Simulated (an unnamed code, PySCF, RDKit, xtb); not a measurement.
**Isomers of C3HF5O, a sample narrowed down**

Which of a sample of isomers of C3HF5O is the most stable in the gas at 298.15 K, and what are its properties? The sample is small against all isomers, and the most stable one of this formula need not be in it.

Plan: many cheap relaxations first (GFN2-xTB), then density-functional screening, relaxation at B3LYP-D3(BJ)/def2-SVP, vibrations (at GFN2-xTB) and a final energy. The numbers are computed, not measured.

## (1) Drawing up candidates

Isomers were taken from a list of plausible structures; this is a sample, not all of them. That gives 4 candidates.

```csv
label,SMILES,spin
c136,FC(F)=COC(F)(F)F,singlet
c186,FC(F)(F)[C@@H]1OC1(F)F,singlet
c349,F[C@@H]1O[C@]1(F)C(F)(F)F,singlet
c749,O=CC(F)(F)C(F)(F)F,singlet
```

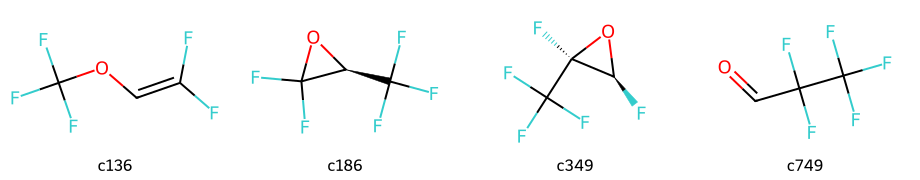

Structural formulas of the candidates.

Candidates are built by distance geometry, with a force field where one applies, in up to four conformers (letters a to d).

## (2) Cheap relaxation of all starts

All 6 starts are relaxed the same way. One of them, c349a (taken from a list of plausible isomers, embedded by distance geometry and MMFF94), in full:

start.xyz

```xyz
10
c349a
C     -1.455366    -2.411607     1.683847
C     -0.829180    -2.640089     0.328548
C     -0.808416    -1.583443    -0.678036
F     -2.124578    -1.136950     1.850669
F     -0.743996    -3.956362    -0.029414
F     -2.019106    -1.607045    -1.325233
F      0.156224    -1.849571    -1.634267
F     -0.584560    -0.337676    -0.210782
O     -0.051534    -2.309708     1.592376
H     -1.932548    -3.172927     2.244538
```

Started as:

```console
$ xtb start.xyz --gfn 2 --opt
```

What it wrote, shortened:

```text
* xtb version 6.7.1
[...]
          :  # basis functions                  37          :
[...]
          :  # electrons                        54          :
[...]
          :  Hamiltonian                  GFN2-xTB          :
[...]
          :  net charge                          0          :
          :  unpaired electrons                  0          :
[...]
   *** convergence criteria satisfied after 10 iterations ***
[...]
   *** GEOMETRY OPTIMIZATION CONVERGED AFTER 8 ITERATIONS ***
[...]
   *** convergence criteria satisfied after 3 iterations ***
[...]
         ::                     SUMMARY                     ::
         :::::::::::::::::::::::::::::::::::::::::::::::::::::
         :: total energy             -34.622916577945 Eh    ::
         :: gradient norm              0.000365728628 Eh/a0 ::
         :: HOMO-LUMO gap              9.097065551515 eV    ::
         ::.................................................::
         :: SCC energy               -34.748081397563 Eh    ::
         :: -> isotropic ES            0.084299680207 Eh    ::
         :: -> anisotropic ES          0.005941445029 Eh    ::
         :: -> anisotropic XC         -0.036551220055 Eh    ::
         :: -> dispersion             -0.005880819740 Eh    ::
         :: repulsion energy           0.125164819618 Eh    ::
         :: add. restraining           0.000000000000 Eh    ::
         :: total charge              -0.000000000000 e     ::
         :::::::::::::::::::::::::::::::::::::::::::::::::::::
[...]
        27        2.0000           -0.5149098             -14.0114 (HOMO)
        28                         -0.1805988              -4.9143 (LUMO)
[...]
     #   Z          covCN         q      C6AA      α(0)
     1   6          3.540     0.265    17.439     6.120
     2   6          3.594     0.278    16.881     5.949
     3   6          3.328     0.488    17.363     6.616
     4   9          0.784    -0.184    11.075     3.931
     5   9          0.785    -0.189    11.125     3.940
     6   9          0.791    -0.179    11.016     3.921
     7   9          0.791    -0.165    10.883     3.897
     8   9          0.791    -0.164    10.874     3.895
     9   8          1.705    -0.255    18.223     5.764
    10   1          0.925     0.105     1.741     2.063
[...]
     #   Z sym  total        # sym  WBO       # sym  WBO       # sym  WBO
 ---------------------------------------------------------------------------
     1   6      3.844 --     4      0.976     9      0.945    10      0.943
                             2      0.929
     2   6      3.865 --     9      0.958     5      0.957     1      0.929
                             3      0.913
     3   6      3.875 --     8      0.977     7      0.973     6      0.960
                             2      0.913
     4   9      1.093 --     1      0.976
     5   9      1.081 --     2      0.957
     6   9      1.093 --     3      0.960
     7   9      1.108 --     3      0.973
     8   9      1.109 --     3      0.977
     9   8      2.071 --     2      0.958     1      0.945
    10   1      0.989 --     1      0.943
[...]
molecular dipole:
                 x           y           z       tot (Debye)
 q only:       -0.445      -0.497       0.500
   full:       -0.424      -0.612       0.602       2.434
molecular quadrupole (traceless):
[...]
          | TOTAL ENERGY              -34.622916577945 Eh   |
          | GRADIENT NORM               0.000365728628 Eh/α |
          | HOMO-LUMO GAP               9.097065551515 eV   |
           -------------------------------------------------
[...]
```

## (3) The minima found

6 of the 6 relaxations converged. 6 distinct structures remain:

```csv
label,start,SMILES after,spin,energy (kcal/mol)
c136a,drawn,FC(F)=COC(F)(F)F,singlet,0.0
c136b,drawn,FC(F)=COC(F)(F)F,singlet,0.4
c186a,drawn,FC(F)(F)[C@@H]1OC1(F)F,singlet,6.6
c349a,drawn,F[C@@H]1O[C@]1(F)C(F)(F)F,singlet,13.0
c749a,drawn,O=CC(F)(F)C(F)(F)F,singlet,19.6
c749b,drawn,O=CC(F)(F)C(F)(F)F,singlet,19.7
```

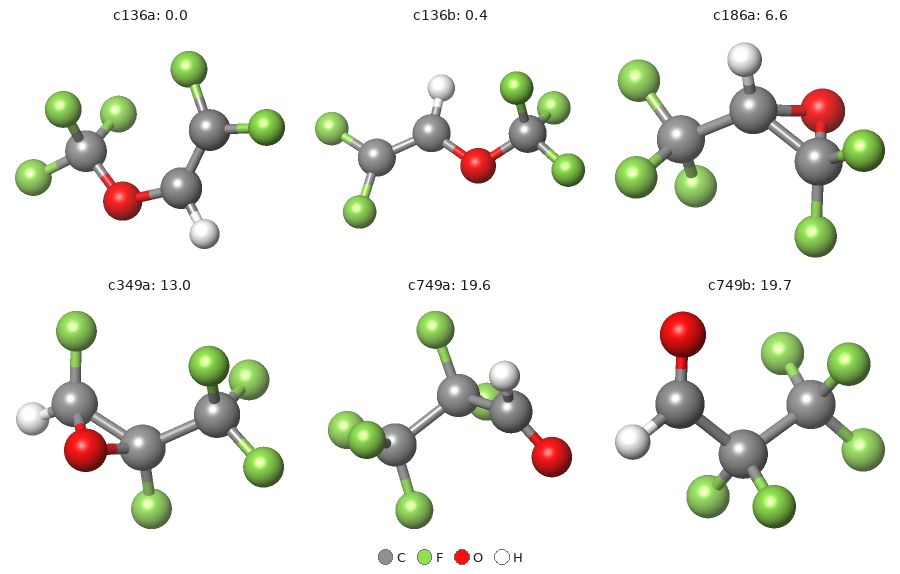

The 6 lowest minima that did not fall apart, with their GFN2-xTB energies in kcal/mol.

## (4) Second filter: single points

A choice of the minima (the low ones first, few conformers of a pattern, up to a cap) and the lowest that fell apart get a single point at r2SCAN-D4/def2-SVP on the tight-binding geometry, and one at HF/STO-3G for comparison. The lowest singlets are also tried as triplets at the same geometry (label ending in t). The first, c136a:

input.yaml

```yaml
crystal:
  periodic: [false, false, false]
  atoms:
    - {symbol: C, position_ang: [1.284922, -1.864453, -1.623204]}
    - {symbol: C, position_ang: [0.141023, -2.252402, -2.164745]}
    - {symbol: C, position_ang: [-1.353329, -0.787068, -1.078112]}
    - {symbol: F, position_ang: [2.427598, -2.440980, -1.965911]}
    - {symbol: F, position_ang: [1.497215, -0.922568, -0.724972]}
    - {symbol: F, position_ang: [-2.653264, -0.532815, -1.064186]}
    - {symbol: F, position_ang: [-0.728824, 0.347533, -1.407295]}
    - {symbol: F, position_ang: [-0.991494, -1.079885, 0.174414]}
    - {symbol: O, position_ang: [-1.137365, -1.782669, -1.940870]}
    - {symbol: H, position_ang: [0.131261, -3.046239, -2.893960]}
basis:
  gaussian:
    orbitals: def2-SVP
hamiltonian:
  xc: {name: r2SCAN}
  dispersion: d4
scf:
  lower_state_search: "off"
```

Started as:

```console
$ dft run input.yaml --threads 4 --pin off --max-ram 7830MiB --events-out events.jsonl --progress --plain --runs-dir runs
```

What it wrote, shortened:

```text
Warning: RAYON_NUM_THREADS=4 ignored (pool sized by the plan → 4); use --threads N
Functional definition: r2SCAN
  name "r2SCAN"
[...]
1415 factors; their error is unknown
[...]
mean field -18734.76030517 eV, -688.4897423385 hartree, gradient 3.3e-6 eV, S^2 0.000000; 0 other end points of the search recorded, 0 dependent functions left out
reference -18734.76030990 eV, -688.4897425122 hartree; 36, 36 occupied and 95, 95 virtual orbitals, 1415 factors
Total energy: -18734.81666621 eV, -688.4918135685 hartree
Checks for a lower state left out: stability, starts, cluster_reference, orbital_swaps, neighbouring_geometries, increment
```

It took 3.9 s on 4 threads of Arm Neoverse V1, shared host.

Relative energies in kcal/mol, each column from its lowest structure that stays in one piece:

```csv
label,SMILES,spin,GFN2-xTB,HF/STO-3G,r2SCAN-D4/def2-SVP
c749b,O=CC(F)(F)C(F)(F)F,singlet,19.7,3.6,0.0
c749a,O=CC(F)(F)C(F)(F)F,singlet,19.6,4.1,0.9
c136b,FC(F)=COC(F)(F)F,singlet,0.4,0.0,7.0
c186a,FC(F)(F)[C@@H]1OC1(F)F,singlet,6.6,1.4,7.5
c136a,FC(F)=COC(F)(F)F,singlet,0.0,1.6,9.0
c349a,F[C@@H]1O[C@]1(F)C(F)(F)F,singlet,13.0,7.3,12.3
c749bt,O=CC(F)(F)C(F)(F)F,triplet,–,–,74.8
c136bt,FC(F)=COC(F)(F)F,triplet,–,–,108.7
```

## (5) Third filter: density-functional geometries

4 candidates are relaxed at B3LYP-D3(BJ)/def2-SVP (chosen among the lowest in one piece, one conformer a pattern). The first, c749b:

input.yaml

```yaml
crystal:
  periodic: [false, false, false]
  atoms:
    - symbol: C
      position_ang: [-0.062735, -2.835047, -1.925376]
    - symbol: C
      position_ang: [-0.662177, -1.568886, -1.255977]
    - symbol: C
      position_ang: [0.279491, -0.334113, -1.292536]
    - symbol: F
      position_ang: [-1.825248, -1.257167, -1.872498]
    - symbol: F
      position_ang: [-0.970578, -1.853569, 0.028939]
    - symbol: F
      position_ang: [0.563035, 0.001869, -2.547772]
    - symbol: F
      position_ang: [-0.276131, 0.719536, -0.702785]
    - symbol: F
      position_ang: [1.421619, -0.599754, -0.663183]
    - symbol: O
      position_ang: [1.000567, -2.868260, -2.446973]
    - symbol: H
      position_ang: [-0.759012, -3.685246, -1.847751]
basis:
  gaussian: {orbitals: def2-SVP}
total_charge: 0
hamiltonian: {xc: {name: B3LYP}, dispersion: d3bj}
scf: {lower_state_search: off}
relax: {f_tol: 0.006}
```

Started as:

```console
$ dft run input.yaml --threads 4 --pin off --max-ram 7830MiB --events-out events.jsonl --progress --plain --runs-dir runs
```

What it wrote, shortened:

```text
Warning: RAYON_NUM_THREADS=4 ignored (pool sized by the plan → 4); use --threads N
[...]
Functional definition: B3LYP
  name "B3LYP"
[...]
1397 factors; integrals over basis functions are off by at most 3.4e-4 eV
[...]
mean field -18743.29085717 eV, -688.8032343423 hartree, gradient 2.1e-6 eV, S^2 0.000000; 0 other end points of the search recorded, 0 dependent functions left out
[...]
reference -18743.29101461 eV, -688.8032401281 hartree; 36, 36 occupied and 95, 95 virtual orbitals, 1397 factors
relax step   1: F+E_penalty+E_count = -18743.62545176 eV  Δ(F+E_penalty+E_count) = +0.000e0 eV  max|allowed force component| = 8.691e-1 eV/Å  Δτ_max = 0.0000 Å  (16 SCF iters, accepted)
[...]
relax step   6: F+E_penalty+E_count = -18743.66041498 eV  Δ(F+E_penalty+E_count) = -3.137e-4 eV  max|allowed force component| = 1.064e-2 eV/Å  Δτ_max = 0.0081 Å  (15 SCF iters, accepted)
[...]
Atom 1 at    -0.640155    -1.559123    -1.261631 Å, force    -0.001214    -0.000412     0.000291 eV/Å
Atom 2 at     0.283355    -0.323745    -1.292206 Å, force     0.000382     0.000129    -0.000267 eV/Å
Atom 3 at    -1.796589    -1.251518    -1.892206 Å, force     0.000224     0.000347     0.000216 eV/Å
Atom 4 at    -0.924261    -1.855866     0.027006 Å, force     0.000749     0.000264     0.000385 eV/Å
Atom 5 at     0.552716     0.013543    -2.551962 Å, force     0.000065     0.000033     0.000235 eV/Å
Atom 6 at    -0.317587     0.704719    -0.691686 Å, force    -0.000232    -0.000416    -0.000273 eV/Å
Atom 7 at     1.420565    -0.588867    -0.651755 Å, force    -0.000177     0.000391    -0.000168 eV/Å
Atom 8 at     0.999756    -2.903378    -2.441090 Å, force     0.001559    -0.000212    -0.000061 eV/Å
Atom 9 at    -0.794873    -3.684817    -1.850557 Å, force    -0.000246     0.000516    -0.000816 eV/Å
Dipole moment:    -0.238734    -0.227958     0.039962 e Å
Checks for a lower state left out: stability, starts, cluster_reference, orbital_swaps, neighbouring_geometries, increment
```

Run time: 17 s. Hardware: 4 threads of Arm Neoverse V1, shared host.

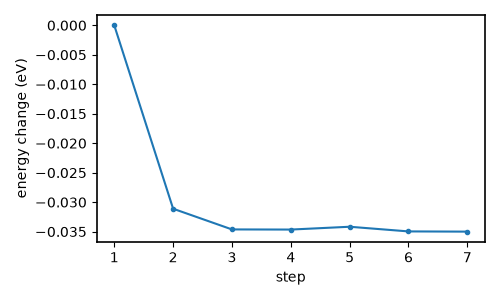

Energy along the run, all evaluated steps.

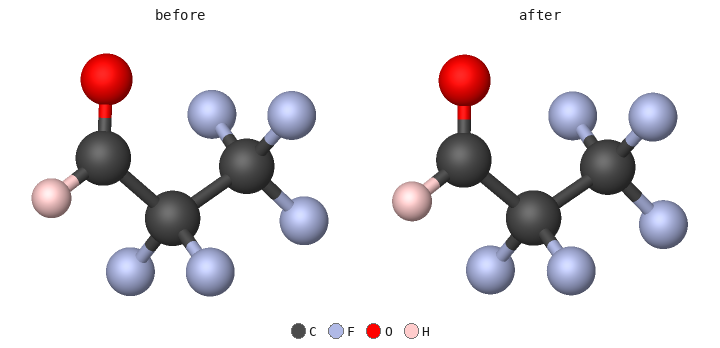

Before and after, at one scale.

After the run. Bond lengths: C1–C2 1.540 Å, C2–C3 1.543 Å, C2–F4 1.353 Å, C2–F5 1.353 Å, C3–F6 1.332 Å, C3–F7 1.334 Å, C3–F8 1.332 Å, C1–O9 1.196 Å, C1–H10 1.119 Å. Some angles: C1–C2–C3 115.7°, C1–C2–F4 107.6°, C1–C2–F5 107.6°, C3–C2–F4 108.7°, C3–C2–F5 108.7°, F4–C2–F5 108.3°, C2–C1–O9 124.5°, C2–C3–F6 110.0°, C2–C3–F7 109.8°, C2–C3–F8 110.0°.

## (6) The relaxed candidates

```csv
label,spin,r2SCAN-D4/def2-SVP (kcal/mol),"B3LYP-D3(BJ)/def2-SVP, relaxed (kcal/mol)",time
c749b,singlet,0.0,0.0,17 s
c136b,singlet,7.0,6.6,31 s
c186a,singlet,7.5,9.8,20 s
c349a,singlet,12.3,14.9,20 s
```

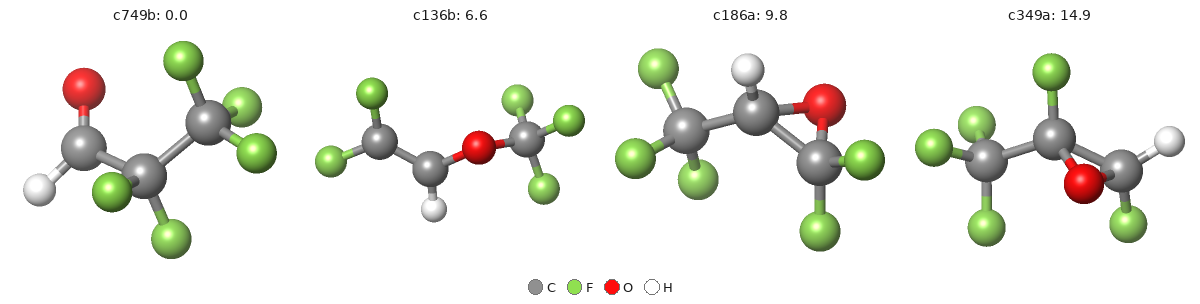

The relaxed structures, with energies at B3LYP-D3(BJ)/def2-SVP in kcal/mol.

## (7) Harmonic analysis of the finalists

The lowest few in one piece go on as finalists (c349a drops out). In this search the thermal terms come from GFN2-xTB at its own nearest minimum. The first, c749b:

start.xyz

```xyz
10
c749b
C     -0.074095    -2.831586    -1.919824
C     -0.640155    -1.559123    -1.261631
C      0.283355    -0.323745    -1.292206
F     -1.796589    -1.251518    -1.892206
F     -0.924261    -1.855866     0.027006
F      0.552716     0.013543    -2.551962
F     -0.317587     0.704719    -0.691686
F      1.420565    -0.588867    -0.651755
O      0.999756    -2.903378    -2.441090
H     -0.794873    -3.684817    -1.850557
```

Started as:

```console
$ xtb start.xyz --gfn 2 --ohess tight
```

What it wrote, shortened:

```text
* xtb version 6.7.1
[...]
          :  # basis functions                  37          :
[...]
          :  # electrons                        54          :
[...]
          :  Hamiltonian                  GFN2-xTB          :
[...]
          :  net charge                          0          :
          :  unpaired electrons                  0          :
[...]
   *** convergence criteria satisfied after 10 iterations ***
[...]
   *** GEOMETRY OPTIMIZATION CONVERGED AFTER 6 ITERATIONS ***
[...]
   *** convergence criteria satisfied after 3 iterations ***
[...]
         ::                     SUMMARY                     ::
         :::::::::::::::::::::::::::::::::::::::::::::::::::::
         :: total energy             -34.612184396374 Eh    ::
         :: gradient norm              0.000188455137 Eh/a0 ::
         :: HOMO-LUMO gap              3.449855858567 eV    ::
         ::.................................................::
         :: SCC energy               -34.748852515028 Eh    ::
         :: -> isotropic ES            0.081765596467 Eh    ::
         :: -> anisotropic ES          0.005945576741 Eh    ::
         :: -> anisotropic XC         -0.032810636474 Eh    ::
         :: -> dispersion             -0.006119635862 Eh    ::
         :: repulsion energy           0.136668118654 Eh    ::
         :: add. restraining           0.000000000000 Eh    ::
         :: total charge              -0.000000000000 e     ::
         :::::::::::::::::::::::::::::::::::::::::::::::::::::
[...]
        27        2.0000           -0.4839579             -13.1692 (HOMO)
        28                         -0.3571781              -9.7193 (LUMO)
[...]
molecular dipole:
                 x           y           z       tot (Debye)
 q only:       -0.261      -0.761      -0.116
   full:       -0.407      -0.832      -0.071       2.360
molecular quadrupole (traceless):
[...]
          | TOTAL ENERGY              -34.612184396375 Eh   |
          | TOTAL ENTHALPY            -34.560364421376 Eh   |
          | TOTAL FREE ENERGY         -34.604622393166 Eh   |
          | GRADIENT NORM               0.000188465611 Eh/α |
[...]
```

## (8) Zero-point energy and free-energy terms

As xtb prints them, at 298.15 K, with its own treatment of low modes:

```csv
label,SMILES,spin,lowest mode (cm⁻¹),zero-point (kcal/mol),G − E (kcal/mol)
c749b,O=CC(F)(F)C(F)(F)F,singlet,29,26.3,4.7
c136b,FC(F)=COC(F)(F)F,singlet,17,27.2,5.5
c186a,FC(F)(F)[C@@H]1OC1(F)F,singlet,34,27.7,6.9
```

## (9) Last filter: a higher level

Each finalist gets a single point at CCSD(T)/def2-SVP + MP2/def2-TZVPP - MP2/def2-SVP.

c749b, CCSD(T)/def2-SVP:

input.yaml

```yaml
crystal:
  periodic: [false, false, false]
  atoms:
    - {symbol: C, position_ang: [-0.074095, -2.831586, -1.919824]}
    - {symbol: C, position_ang: [-0.640155, -1.559123, -1.261631]}
    - {symbol: C, position_ang: [0.283355, -0.323745, -1.292206]}
    - {symbol: F, position_ang: [-1.796589, -1.251518, -1.892206]}
    - {symbol: F, position_ang: [-0.924261, -1.855866, 0.027006]}
    - {symbol: F, position_ang: [0.552716, 0.013543, -2.551962]}
    - {symbol: F, position_ang: [-0.317587, 0.704719, -0.691686]}
    - {symbol: F, position_ang: [1.420565, -0.588867, -0.651755]}
    - {symbol: O, position_ang: [0.999756, -2.903378, -2.441090]}
    - {symbol: H, position_ang: [-0.794873, -3.684817, -1.850557]}
basis:
  gaussian: {orbitals: def2-SVP}
correlation: {method: ccsd_t, frozen_orbitals: {F: 1, O: 1, H: 0, C: 1}}
```

Started as:

```console
$ dft run input.yaml --threads 4 --pin off --max-ram 7830MiB --events-out events.jsonl --progress --plain --runs-dir runs
```

What it wrote, shortened:

```text
Warning: RAYON_NUM_THREADS=4 ignored (pool sized by the plan → 4); use --threads N
Functional definition: HF
  name "HF"
[...]
1262 factors; integrals over basis functions are off by at most 1.3e-3 eV
[...]
mean field -18658.19813316 eV, -685.6761344126 hartree, gradient 2.9e-6 eV, S^2 0.000000; 0 other end points of the search recorded, 0 dependent functions left out
9 core orbitals not correlated: weight in the atoms' cores, before any rotation towards them, 1.000 or more for the frozen orbitals, at most 0.000 for the correlated occupied ones
reference -18658.19813316 eV, -685.6761344126 hartree; 27, 27 occupied and 95, 95 virtual orbitals, 1262 factors
second order -40.18799662 eV of doubles, -0.00000000 eV of singles
cycle   1  -39.79671216 eV  change    3.9e-1 eV  update   1.4e-1
[...]
cycle   9  -40.90413080 eV  change    6.2e-6 eV  update   2.4e-5
perturbative correction -0.97359910 eV, -0.0357791070 hartree
Total energy: -18700.07586305 eV, -687.2151126005 hartree
```

Wall time 46 s (4 threads of Arm Neoverse V1, shared host); peak memory 1.1 GiB.

## (10) c749b at MP2/def2-TZVPP

input.yaml: that of step 9 with these lines changed.

```diff
@@ -14,3 +14,4 @@
 basis:
-  gaussian: {orbitals: def2-SVP}
-correlation: {method: ccsd_t, frozen_orbitals: {F: 1, O: 1, H: 0, C: 1}}
+  gaussian: {orbitals: def2-TZVPP}
+magnetization: {spin_polarized: false}
+correlation: {method: mp2, frozen_orbitals: {F: 1, O: 1, H: 0, C: 1}}
```

Started as:

```console
$ dft run input.yaml --threads 4 --pin off --max-ram 7830MiB --events-out events.jsonl --progress --plain --runs-dir runs
```

What it wrote:

```text
Warning: RAYON_NUM_THREADS=4 ignored (pool sized by the plan → 4); use --threads N
[... 2 set-up lines as earlier in the session ...]
  exchange = exact_x
  correlation = 0
1944 factors; integrals over basis functions are off by at most 9.3e-4 eV
mean field evaluation 1: about -18673.9351 eV, gradient 6.2e1 eV
mean field evaluation 2: about -18674.2986 eV, gradient 6.2e1 eV
mean field evaluation 4: about -18681.1583 eV, gradient 5.7e0 eV
mean field evaluation 8: about -18681.2757 eV, gradient 6.4e-1 eV
mean field evaluation 16: about -18681.2782 eV, gradient 4.0e-6 eV
mean field -18681.27824372 eV, -686.5243128316 hartree, gradient 4.0e-6 eV, S^2 0.000000; 0 other end points of the search recorded, 0 dependent functions left out
9 core orbitals not correlated: weight in the atoms' cores, before any rotation towards them, 1.000 or more for the frozen orbitals, at most 0.000 for the correlated occupied ones
reference -18681.27824372 eV, -686.5243128316 hartree; 27, 27 occupied and 257, 257 virtual orbitals, 1944 factors
second order -52.40671778 eV of doubles, -0.00000000 eV of singles
Total energy: -18733.68496150 eV, -688.4502241875 hartree
```

Wall time 12 s (4 threads of Arm Neoverse V1, shared host); peak memory 0.95 GiB.

## (11) c136b at CCSD(T)/def2-SVP

input.yaml

```yaml
crystal:
  periodic: [false, false, false]
  atoms:
    - {symbol: C, position_ang: [3.379645, 0.574314, -1.705448]}
    - {symbol: C, position_ang: [3.084378, 0.608455, -0.406811]}
    - {symbol: C, position_ang: [2.106415, -0.884676, 1.087566]}
    - {symbol: F, position_ang: [3.719495, -0.501108, -2.371393]}
    - {symbol: F, position_ang: [3.388888, 1.647145, -2.463896]}
    - {symbol: F, position_ang: [2.406529, -1.981554, 1.761939]}
    - {symbol: F, position_ang: [1.779171, 0.083996, 1.957707]}
    - {symbol: F, position_ang: [1.029126, -1.116149, 0.329474]}
    - {symbol: O, position_ang: [3.188834, -0.545793, 0.343885]}
    - {symbol: H, position_ang: [2.816368, 1.538327, 0.095110]}
basis:
  gaussian: {orbitals: def2-SVP}
correlation: {method: ccsd_t, frozen_orbitals: {F: 1, O: 1, H: 0, C: 1}}
```

Started as:

```console
$ dft run input.yaml --threads 4 --pin off --max-ram 7830MiB --events-out events.jsonl --progress --plain --runs-dir runs
```

What it wrote, shortened:

```text
Warning: RAYON_NUM_THREADS=4 ignored (pool sized by the plan → 4); use --threads N
[... 2 set-up lines as earlier in the session ...]
[...]
1274 factors; integrals over basis functions are off by at most 1.3e-3 eV
[...]
mean field -18657.85453657 eV, -685.6635074710 hartree, gradient 2.0e-6 eV, S^2 0.000000; 0 other end points of the search recorded, 0 dependent functions left out
9 core orbitals not correlated: weight in the atoms' cores, before any rotation towards them, 1.000 or more for the frozen orbitals, at most 0.000 for the correlated occupied ones
reference -18657.85453657 eV, -685.6635074710 hartree; 27, 27 occupied and 95, 95 virtual orbitals, 1274 factors
second order -40.06526371 eV of doubles, -0.00000000 eV of singles
cycle   1  -39.77871332 eV  change    2.9e-1 eV  update   1.3e-1
[...]
cycle   9  -40.80826690 eV  change    4.2e-6 eV  update   2.0e-5
perturbative correction -0.96202858 eV, -0.0353538982 hartree
Total energy: -18699.62483205 eV, -687.1985375169 hartree
```

Wall time 45 s (4 threads of Arm Neoverse V1, shared host); peak memory 1.1 GiB.

[end of part 1 of 2]
